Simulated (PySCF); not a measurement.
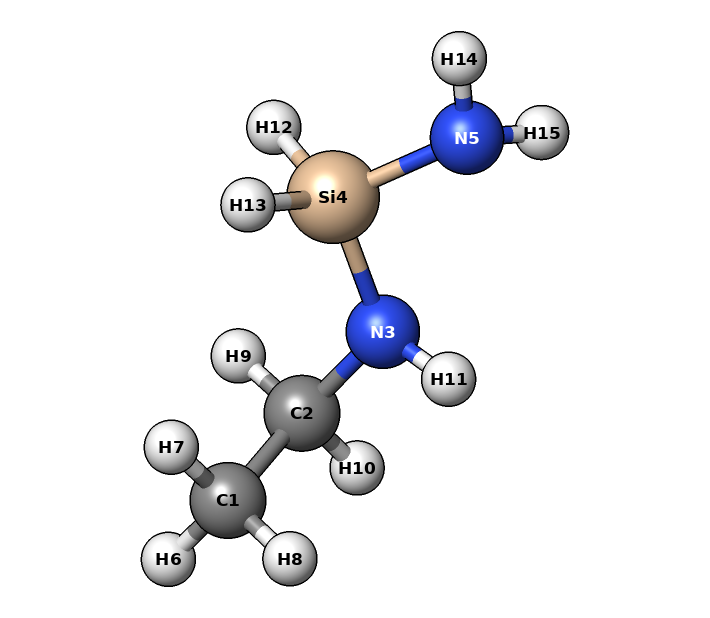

Every bond is drawn as one stick. The geometry was computed by an optimisation with GFN2-xTB. No frequency run is at hand to confirm it as a minimum. Method: PBE0/pcSseg-1 (PySCF 2.14.0).

List the Mayer bond orders of C1–C2, C1–H6, C1–H7, C1–H8, C2–N3, C2–H9, C2–H10, N3–Si4, N3–H11, Si4–N5, Si4–H12, Si4–H13, N5–H14, N5–H15.

| bond | Mayer order | length (Å) |
| --- | --- | --- |
| C1–C2 | 1.04 | 1.528 |
| C1–H6 | 0.96 | 1.087 |
| C1–H7 | 0.96 | 1.087 |
| C1–H8 | 0.97 | 1.088 |
| C2–N3 | 0.97 | 1.440 |
| C2–H9 | 0.95 | 1.092 |
| C2–H10 | 0.95 | 1.097 |
| N3–Si4 | 1.00 | 1.718 |
| N3–H11 | 0.93 | 1.010 |
| Si4–N5 | 1.04 | 1.726 |
| Si4–H12 | 0.87 | 1.471 |
| Si4–H13 | 0.88 | 1.471 |
| N5–H14 | 0.95 | 1.006 |
| N5–H15 | 0.95 | 1.008 |

The geometry is semi-empirical. Around Si such bond lengths and angles can be off by a tenth of an ångström or more and by several degrees, and values that hang on the shape move with them.

A run of the PBE0/pcSseg-1 NMR shielding calculation behind this (15 atoms in its input) took 20 s of wall time on one thread of Intel Xeon Platinum 8259CL, with a peak memory of 0.73 GiB. The host was shared, so the time is rough.
